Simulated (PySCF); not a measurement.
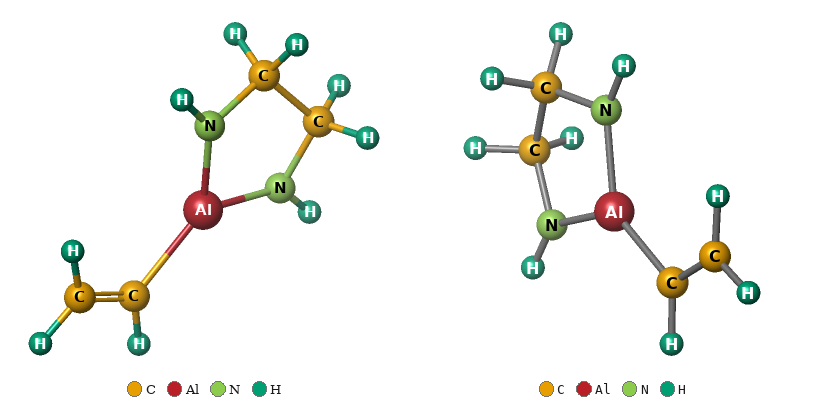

Two views of one molecule.

Computed geometry: GFN2-xTB optimisation. No frequency run is at hand to confirm it as a minimum.

Describe the molecule.

The molecule is C4H9AlN2. Its SMILES string is `C=[CH][Al]1[NH]CC[NH]1`. Among its groups: alkene. This geometry has C1 symmetry. Coordination: 2 C trigonal planar; 1 Al trigonal planar; 2 N trigonal planar; 2 C tetrahedral.

The TDDFT B3LYP/def2-SVPD run behind this (16 atoms in its input) took 93 s (wall time) on one thread of Intel Xeon at 2.7 GHz, with a peak memory of 0.85 GiB. The host was shared, so the time is rough.
